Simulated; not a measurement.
# W on the Ga site in GaN: how the atoms around it move

W on the Ga site in GaN, a crystal with space group F4̄3m: neutral, in a supercell of 54 atoms whose total spin moment was set to 1 μB. The atoms were relaxed with r²SCAN.

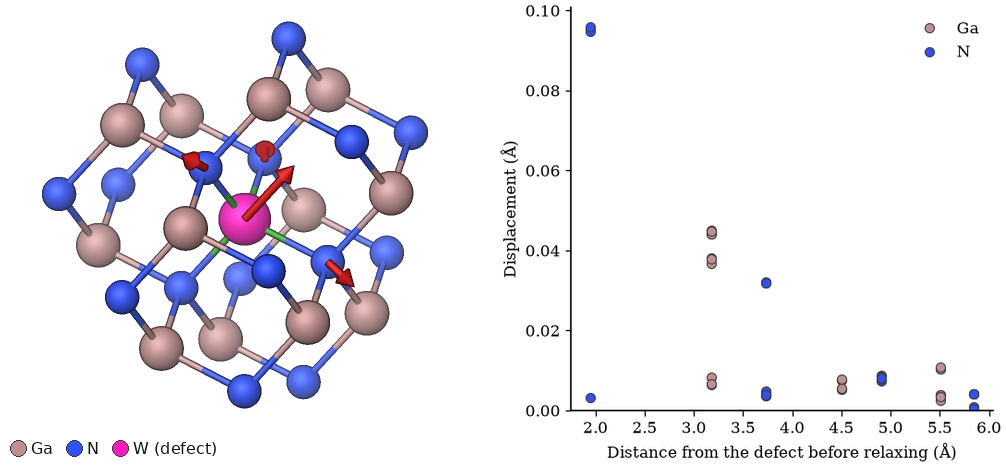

Left: the surroundings of the defect before relaxing, with arrows 8 times as long as the displacements. Right: how far each other atom moves.

The nearest neighbours of the W atom are four N. Their distance from it grows from 1.95 to 2.02 Å on average. They don't all do so alike: afterwards they lie between 1.99 and 2.14 Å away. W itself leaves the site's centre by 0.19 Å. The largest displacement of another atom is 0.10 Å; beyond 4.8 Å, half the shortest distance between a defect and its periodic image, no atom moves by more than 0.02 Å.

The run (relaxation of atoms, r2SCAN, spin-polarised, Ga26WN27, 54 atoms, k-mesh 2×2×2, cutoff 500 eV) took 24 min on 4 threads of Arm Neoverse V2, shared host.
